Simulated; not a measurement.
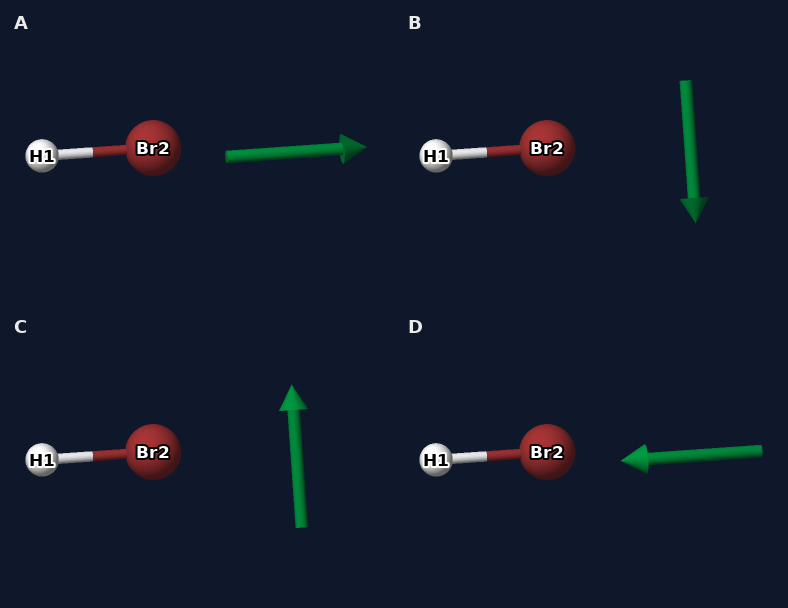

The same molecule four times, each with an arrow. The geometry was computed by an optimisation with PBE0-D4/def2-TZVP. Method: RKS PBE0-D4/def2-TZVP.

> Which arrow points along the dipole moment, from the negative to the positive end?

D. The dipole moment is 0.95 D; it points from the side of Br2 to the side of H1 (the outermost atoms at the two ends).

The PBE0-D4/def2-TZVP vibrational analysis behind this (2 atoms in its input) took 1.6 s (wall time) on 8 threads of Arm Neoverse V1. The host was shared, and the program was a development build.
